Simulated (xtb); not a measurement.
# Run report: C$_{7}$H$_{5}$FO$_{2}$Ru, geometry relaxation (part 4 of 5)

The same run, continued: C$_{7}$H$_{5}$FO$_{2}$Ru (RuCp(CO)2F), SMILES [O+]#[C-]->[Ru+]1234([F])(<-[C-]#[O+])<-[cH]5[cH]->1[cH]->2[cH-]->3[cH]->45; GFN2-xTB (xtb 6.7.1 later snapshot). 

Geometry of the input (Å):
```
Ru -0.0656  -0.0805  -0.7319
C  -1.1538  0.0711  0.9816
C  -0.2618  1.0437  1.1039
C  0.9479  0.3362  1.0976
C  0.7217  -1.0768  1.1442
C  -0.6214  -1.2541  1.0360
H  -2.2912  0.2899  1.2096
H  -0.2460  2.1706  1.3318
H  2.0183  0.8356  1.2541
H  1.6098  -1.8455  1.1616
H  -1.1841  -2.0376  1.1083
C  1.3519  -0.0901  -1.9167
O  2.3837  -0.1657  -2.6142
C  -0.8210  1.2293  -1.8326
O  -1.2578  1.9917  -2.6097
F  -0.8541  -1.5493  -1.6785
```

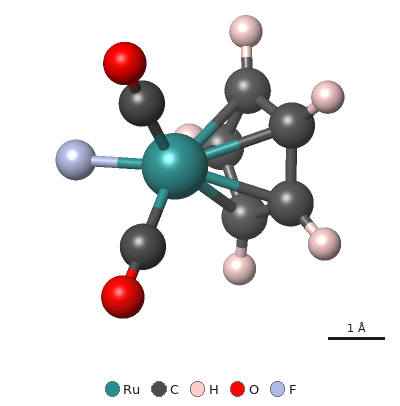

**Figure 1.** The geometry at step 4 of the log (ball-and-stick view, seen at a tilt).

Output, continued:
```
           -------------------------------------------------
          |                Geometry Summary                 |
           -------------------------------------------------

      molecular mass/u    :      241.1770082
   center of mass at/Å    :        0.0108511      -0.0051099      -0.7153852
  moments of inertia/u·Å² :        0.3941511E+03   0.5525041E+03   0.6475040E+03
rotational constants/cm⁻¹ :        0.4276947E-01   0.3051132E-01   0.2603479E-01

 * 15 selected distances

     #   Z          #   Z                                           value/Å
     2   6          3   6                                         1.4270642
     3   6          4   6                                         1.4196084
     4   6          5   6                                         1.4283865
     2   6          6   6                                         1.4150331
     5   6          6   6                                         1.4131884
     2   6          7   1                                         1.0816055 (min)
     3   6          8   1                                         1.0822987
     4   6          9   1                                         1.0822205
     5   6         10   1                                         1.0817069
     6   6         11   1                                         1.0819139
     1  44         12   6                                         1.8557659
    12   6         13   8                                         1.1400139
     1  44         14   6                                         1.8555349
    14   6         15   8                                         1.1401045
     1  44         16   9                                         2.0058252 (max)

 * 5 distinct bonds (by element types)

   Z      Z             #   av. dist./Å        max./Å        min./Å
   1 H    6 C           5     1.0819491     1.0822987     1.0816055
   6 C    6 C           5     1.4206561     1.4283865     1.4131884
   6 C    8 O           2     1.1400592     1.1401045     1.1400139
   6 C   44 Ru          2     1.8556504     1.8557659     1.8555349
   9 F   44 Ru          1     2.0058252     2.0058252     2.0058252

           -------------------------------------------------
          |               Frequency Printout                |
           -------------------------------------------------
 projected vibrational frequencies (cm⁻¹)
eigval :       -0.00    -0.00     0.00     0.00     0.00     0.00
eigval :       14.84    67.48    73.60    89.43   123.40   159.86
eigval :      264.15   289.48   294.39   364.58   412.39   427.32
eigval :      446.85   464.19   525.88   533.57   538.81   554.13
eigval :      776.33   782.85   788.93   792.96   803.92   830.65
eigval :      839.21  1016.33  1023.30  1052.37  1058.30  1144.42
eigval :     1199.08  1336.71  1342.11  1394.62  1396.99  2093.24
eigval :     2139.62  3059.13  3064.97  3073.47  3079.01  3081.82
 reduced masses (amu)
    1:     12.62    2:      8.25    3:     12.85    4:      9.84    5:     15.89    6:      7.61
    7:      4.40    8:     15.18    9:      9.90   10:     11.98   11:     13.13   12:     11.98
   13:      4.93   14:      7.76   15:      5.45   16:     12.67   17:     11.76   18:     14.17
   19:     12.95   20:     14.23   21:     14.35   22:     10.15   23:      5.00   24:      5.41
   25:      1.30   26:      4.75   27:      3.02   28:      1.24   29:      1.28   30:      1.20
   31:      1.22   32:      1.31   33:      1.30   34:      1.11   35:      1.10   36:      5.94
   37:      1.28   38:      5.65   39:      6.67   40:      3.36   41:      3.41   42:     13.29
   43:     13.27   44:      1.08   45:      1.08   46:      1.09   47:      1.09   48:      1.09
 IR intensities (km·mol⁻¹)
    1:      0.47    2:      2.08    3:      0.51    4:      0.53    5:      0.57    6:      2.78
    7:      0.84    8:      0.09    9:      1.28   10:      0.48   11:      0.32   12:      2.53
   13:      2.06   14:      2.44   15:      0.20   16:      4.37   17:      2.02   18:     56.66
   19:     11.09   20:     12.21   21:     37.49   22:     13.96   23:      0.01   24:     11.50
   25:     21.18   26:      0.75   27:      4.01   28:      9.92   29:      4.77   30:      2.00
   31:      0.26   32:      8.56   33:      5.33   34:      0.82   35:      2.94   36:      0.86
   37:      0.03   38:      2.15   39:     13.52   40:      6.86   41:      6.89   42:   1782.32
   43:   1357.71   44:      1.09   45:      1.25   46:     11.74   47:     14.66   48:      2.41
 Raman intensities (Ä⁴*amu⁻¹)
    1:      0.00    2:      0.00    3:      0.00    4:      0.00    5:      0.00    6:      0.00
    7:      0.00    8:      0.00    9:      0.00   10:      0.00   11:      0.00   12:      0.00
   13:      0.00   14:      0.00   15:      0.00   16:      0.00   17:      0.00   18:      0.00
   19:      0.00   20:      0.00   21:      0.00   22:      0.00   23:      0.00   24:      0.00
   25:      0.00   26:      0.00   27:      0.00   28:      0.00   29:      0.00   30:      0.00
   31:      0.00   32:      0.00   33:      0.00   34:      0.00   35:      0.00   36:      0.00
   37:      0.00   38:      0.00   39:      0.00   40:      0.00   41:      0.00   42:      0.00
   43:      0.00   44:      0.00   45:      0.00   46:      0.00   47:      0.00   48:      0.00
 output can be read by thermo (or use thermo option).
 writing <g98.out> molden fake output.
 recommended (thermochemical) frequency scaling factor: 1.0
           -------------------------------------------------
          |             Thermodynamic Functions             |
Molecule has no symmetry elements
It seems to be the C1 point group
           -------------------------------------------------

c1  symmetry found (for desy threshold:  0.10E+00) used in thermo

          ...................................................
          :                      SETUP                      :
          :.................................................:
          :  # frequencies                          42      :
          :  # imaginary freq.                       0      :
          :  linear?                             false      :
          :  only rotor calc.                    false      :
          :  symmetry                               c1      :
          :  rotational number                       1      :
          :  scaling factor                  1.0000000      :
          :  rotor cutoff                   50.0000000 cm⁻¹ :
          :  imag. cutoff                  -20.0000000 cm⁻¹ :
          :.................................................:

    mode    ω/cm⁻¹     T·S(HO)/kcal·mol⁻¹    T·S(FR)/kcal·mol⁻¹   T·S(vib)
   ------------------------------------------------------------------------
       1     14.84    -2.15476 (  0.77%)    -1.41580 ( 99.23%)    -1.42149
       2     67.48    -1.25986 ( 76.84%)    -0.96760 ( 23.16%)    -1.19217
       3     73.60    -1.20891 ( 82.44%)    -0.94189 ( 17.56%)    -1.16202
       4     89.43    -1.09492 ( 91.10%)    -0.88419 (  8.90%)    -1.07617
       5    123.40    -0.90828 ( 97.38%)    -0.78884 (  2.62%)    -0.90514
       6    159.86    -0.76073 ( 99.05%)    -0.71218 (  0.95%)    -0.76027
       7    264.15    -0.48724 ( 99.87%)    -0.56342 (  0.13%)    -0.48733
       8    289.48    -0.44036 ( 99.91%)    -0.53630 (  0.09%)    -0.44045
       9    294.39    -0.43190 ( 99.92%)    -0.53132 (  0.08%)    -0.43198
   ------------------------------------------------------------------------

   temp. (K)  partition function   enthalpy   heat capacity  entropy
                                   cal/mol     cal/K/mol   cal/K/mol   J/K/mol
 298.15  VIB  0.167E+05             5570.773     33.902     35.092
         ROT  0.907E+06              888.727      2.981     30.241
         INT  0.152E+11             6459.500     36.882     65.333
         TR   0.115E+27             1481.212      4.968     42.342
         TOT                        7940.7128    41.8503   107.6755   450.5142

       T/K    H(0)-H(T)+PV         H(T)/Eh          T*S/Eh         G(T)/Eh
   ------------------------------------------------------------------------
    298.15    0.126543E-01    0.110193E+00    0.511601E-01    0.590332E-01
   ------------------------------------------------------------------------

         :::::::::::::::::::::::::::::::::::::::::::::::::::::
         ::                  THERMODYNAMIC                  ::
         :::::::::::::::::::::::::::::::::::::::::::::::::::::
         :: total free energy         -33.560516482438 Eh   ::
         ::.................................................::
         :: total energy              -33.619549721091 Eh   ::
         :: zero point energy           0.097538997990 Eh   ::
         :: G(RRHO) w/o ZPVE           -0.038505759337 Eh   ::
         :: G(RRHO) contrib.            0.059033238653 Eh   ::
         :::::::::::::::::::::::::::::::::::::::::::::::::::::

optimized geometry written to: xtbopt.xyz

           -------------------------------------------------
          | TOTAL ENERGY              -33.619549721091 Eh   |
          | TOTAL ENTHALPY            -33.509356391696 Eh   |
          | TOTAL FREE ENERGY         -33.560516482438 Eh   |
          | GRADIENT NORM               0.000127583245 Eh/α |
          | HOMO-LUMO GAP               2.576461267522 eV   |
           -------------------------------------------------

------------------------------------------------------------------------
------------------------------------------------------------------------
 total:
 *  cpu-time:     0 d,  0 h,  0 min,  1.882 sec
 * ratio c/w:     1.000 speedup
 SCF:
 *  cpu-time:     0 d,  0 h,  0 min,  0.024 sec
 * ratio c/w:     1.000 speedup
 ANC optimizer:
 *  cpu-time:     0 d,  0 h,  0 min,  0.288 sec
 * ratio c/w:     0.999 speedup
 analytical hessian:
 *  cpu-time:     0 d,  0 h,  0 min,  1.556 sec
 * ratio c/w:     1.000 speedup
```

File vibspectrum:
```
$vibrational spectrum
#  mode     symmetry     wave number   IR intensity    selection rules
#                         cm**(-1)      (km*mol⁻¹)        IR
     1                      -0.00         0.00000          -
     2                      -0.00         0.00000          -
     3                       0.00         0.00000          -
     4                       0.00         0.00000          -
     5                       0.00         0.00000          -
     6                       0.00         0.00000          -
     7        a             14.84         0.83847         YES
     8        a             67.48         0.09336         YES
     9        a             73.60         1.27969         YES
    10        a             89.43         0.47580         YES
    11        a            123.40         0.31891         YES
    12        a            159.86         2.53241         YES
    13        a            264.15         2.06486         YES
    14        a            289.48         2.43501         YES
    15        a            294.39         0.19931         YES
    16        a            364.58         4.37142         YES
    17        a            412.39         2.01956         YES
    18        a            427.32        56.65579         YES
    19        a            446.85        11.09294         YES
    20        a            464.19        12.20950         YES
    21        a            525.88        37.48689         YES
    22        a            533.57        13.95503         YES
    23        a            538.81         0.01061         YES
    24        a            554.13        11.49541         YES
    25        a            776.33        21.17855         YES
    26        a            782.85         0.74567         YES
    27        a            788.93         4.01293         YES
    28        a            792.96         9.91651         YES
    29        a            803.92         4.76642         YES
    30        a            830.65         2.00084         YES
    31        a            839.21         0.26058         YES
    32        a           1016.33         8.56441         YES
    33        a           1023.30         5.32989         YES
    34        a           1052.37         0.82456         YES
    35        a           1058.30         2.94369         YES
    36        a           1144.42         0.86319         YES
    37        a           1199.08         0.02850         YES
    38        a           1336.71         2.15468         YES
    39        a           1342.11        13.51645         YES
    40        a           1394.62         6.86102         YES
    41        a           1396.99         6.88517         YES
    42        a           2093.24      1782.31842         YES
    43        a           2139.62      1357.71460         YES
    44        a           3059.13         1.08947         YES
    45        a           3064.97         1.25470         YES
    46        a           3073.47        11.73620         YES
    47        a           3079.01        14.66217         YES
    48        a           3081.82         2.40632         YES
$end
```

File xtbopt.xyz:
```
16
 energy: -33.619549721101 gnorm: 0.000128453444 xtb: 6.7.1
Ru          -0.01370112541533       -0.04460306104656       -0.80538017539740
C           -1.23491099046358        0.09207592494915        1.07913845519215
C           -0.19103141680854        1.06277121848574        1.14679893153981
C            1.04982553386110        0.37328407198146        1.13379836992329
C            0.77377500446660       -1.02640278767548        1.06336789984753
C           -0.63021770012145       -1.18721397261946        1.07009883441293
H           -2.28643804326770        0.28843520420572        1.23915146840626
H           -0.32240397217497        2.12049649197618        1.33475859255797
H            2.01980868015178        0.81760820680440        1.31520879018577
H            1.49813995910053       -1.81690016006025        1.20654246958491
H           -1.15600687855455       -2.13212459229716        1.10512979572614
C            1.44421197656777       -0.13659014079455       -1.94988634027893
O            2.36627662679371       -0.18924620385814       -2.61820925389361
C           -0.81229294519529        1.20216896887047       -1.92378070614314
O           -1.31093491974186        1.99375938449690       -2.57537782999932
F           -0.91749032138835       -1.54921992304688       -1.77627003735579
```

Standard error:
```
normal termination of xtb
```

Trajectory as extended XYZ (Å, eV, eV/Å), 16 frames, from step=0 to step=15:
```
16
Properties=species:S:1:pos:R:3 step=0 energy=-912.70033
Ru   -0.0656   -0.0805   -0.7319
C    -1.1538    0.0711    0.9816
C    -0.2618    1.0437    1.1039
C     0.9479    0.3362    1.0976
C     0.7217   -1.0768    1.1442
C    -0.6214   -1.2541    1.0360
H    -2.2912    0.2899    1.2096
H    -0.2460    2.1706    1.3318
H     2.0183    0.8356    1.2541
H     1.6098   -1.8455    1.1616
H    -1.1841   -2.0376    1.1083
C     1.3519   -0.0901   -1.9167
O     2.3837   -0.1657   -2.6142
C    -0.8210    1.2293   -1.8326
O    -1.2578    1.9917   -2.6097
F    -0.8541   -1.5493   -1.6785
16
Properties=species:S:1:pos:R:3 step=1 energy=-914.46584
Ru   -0.0350   -0.0486   -0.7570
C    -1.1971    0.0774    1.0071
C    -0.2292    1.0608    1.1285
C     1.0018    0.3522    1.1084
C     0.7576   -1.0581    1.1182
C    -0.6193   -1.2300    1.0479
H    -2.2860    0.2735    1.1960
H    -0.2577    2.1486    1.3254
H     2.0070    0.8209    1.2572
H     1.5743   -1.8217    1.1716
H    -1.2112   -2.0926    1.1118
C     1.3866   -0.1092   -1.9423
O     2.3468   -0.1541   -2.5845
C    -0.8363    1.2149   -1.8595
O    -1.2464    1.9867   -2.5948
F    -0.8794   -1.5524   -1.6888
16
Properties=species:S:1:pos:R:3 step=2 energy=-914.74048
Ru   -0.0333   -0.0445   -0.7800
C    -1.2261    0.0818    1.0391
C    -0.2041    1.0621    1.1400
C     1.0391    0.3630    1.1151
C     0.7785   -1.0431    1.0857
C    -0.6191   -1.2087    1.0710
H    -2.2742    0.2653    1.2012
H    -0.2841    2.1220    1.3231
H     1.9987    0.8101    1.2789
H     1.5348   -1.8060    1.1829
H    -1.2030   -2.1148    1.1204
C     1.4266   -0.0766   -1.9277
O     2.3297   -0.1879   -2.5907
C    -0.7901    1.2309   -1.8866
O    -1.2872    1.9726   -2.5956
F    -0.9095   -1.5580   -1.7315
16
Properties=species:S:1:pos:R:3 step=3 energy=-914.76706
Ru   -0.0228   -0.0278   -0.7910
C    -1.2333    0.0859    1.0673
C    -0.1891    1.0628    1.1537
C     1.0583    0.3723    1.1300
C     0.7876   -1.0312    1.0688
C    -0.6158   -1.1947    1.0739
H    -2.2775    0.2633    1.2182
H    -0.3092    2.1169    1.3325
H     2.0157    0.8148    1.3087
H     1.5145   -1.8094    1.2084
H    -1.1848   -2.1235    1.1107
C     1.4132   -0.1606   -1.9652
O     2.3595   -0.1479   -2.5978
C    -0.8724    1.1758   -1.9162
O    -1.2392    2.0122   -2.6055
F    -0.9281   -1.5409   -1.7514
16
Properties=species:S:1:pos:R:3 step=4 energy=-914.82352
Ru   -0.0176   -0.0316   -0.7955
C    -1.2318    0.0853    1.0719
C    -0.1880    1.0615    1.1521
C     1.0568    0.3727    1.1349
C     0.7829   -1.0300    1.0661
C    -0.6187   -1.1939    1.0720
H    -2.2876    0.2675    1.2248
H    -0.3197    2.1204    1.3358
H     2.0281    0.8188    1.3238
H     1.5090   -1.8201    1.2210
H    -1.1793   -2.1268    1.1073
C     1.4300   -0.1353   -1.9547
O     2.3603   -0.1801   -2.6215
C    -0.8020    1.2164   -1.9185
O    -1.3097    1.9728   -2.6032
F    -0.9362   -1.5293   -1.7712
16
Properties=species:S:1:pos:R:3 step=5 energy=-914.82651
Ru   -0.0132   -0.0384   -0.7977
C    -1.2311    0.0851    1.0721
C    -0.1906    1.0611    1.1487
C     1.0522    0.3736    1.1378
C     0.7808   -1.0284    1.0693
C    -0.6199   -1.1935    1.0722
H    -2.2856    0.2721    1.2312
H    -0.3239    2.1196    1.3361
H     2.0220    0.8204    1.3222
H     1.5088   -1.8150    1.2108
H    -1.1717   -2.1279    1.1051
C     1.4440   -0.1094   -1.9438
O     2.3509   -0.2056   -2.6290
C    -0.8187    1.2026   -1.9185
O    -1.2935    1.9843   -2.5970
F    -0.9338   -1.5321   -1.7745
16
Properties=species:S:1:pos:R:3 step=6 energy=-914.83082
Ru   -0.0122   -0.0424   -0.8015
C    -1.2312    0.0880    1.0759
C    -0.1898    1.0617    1.1475
C     1.0504    0.3734    1.1382
C     0.7780   -1.0273    1.0678
C    -0.6235   -1.1906    1.0722
H    -2.2823    0.2809    1.2400
H    -0.3238    2.1185    1.3382
H     2.0184    0.8181    1.3185
H     1.5047   -1.8135    1.2028
H    -1.1663   -2.1273    1.1034
C     1.4399   -0.1394   -1.9529
O     2.3618   -0.1833   -2.6129
C    -0.8087    1.2055   -1.9217
O    -1.3053    1.9821   -2.5941
F    -0.9334   -1.5361   -1.7762
16
Properties=species:S:1:pos:R:3 step=7 energy=-914.83353
Ru   -0.0148   -0.0406   -0.8027
C    -1.2328    0.0888    1.0798
C    -0.1898    1.0616    1.1503
C     1.0512    0.3741    1.1369
C     0.7776   -1.0264    1.0642
C    -0.6250   -1.1896    1.0715
H    -2.2842    0.2821    1.2419
H    -0.3250    2.1182    1.3402
H     2.0204    0.8185    1.3195
H     1.5032   -1.8158    1.2077
H    -1.1629   -2.1295    1.1029
C     1.4397   -0.1404   -1.9518
O     2.3638   -0.1843   -2.6182
C    -0.8088    1.2057   -1.9252
O    -1.3053    1.9836   -2.5950
F    -0.9307   -1.5378   -1.7772
16
Properties=species:S:1:pos:R:3 step=8 energy=-914.83420
Ru   -0.0154   -0.0415   -0.8035
C    -1.2337    0.0895    1.0815
C    -0.1910    1.0618    1.1510
C     1.0502    0.3744    1.1363
C     0.7764   -1.0259    1.0631
C    -0.6267   -1.1891    1.0711
H    -2.2853    0.2840    1.2435
H    -0.3256    2.1186    1.3410
H     2.0200    0.8192    1.3183
H     1.5023   -1.8154    1.2053
H    -1.1592   -2.1311    1.1024
C     1.4416   -0.1364   -1.9493
O     2.3623   -0.1897   -2.6201
C    -0.8101    1.2041   -1.9263
O    -1.3027    1.9871   -2.5927
F    -0.9266   -1.5412   -1.7764
```
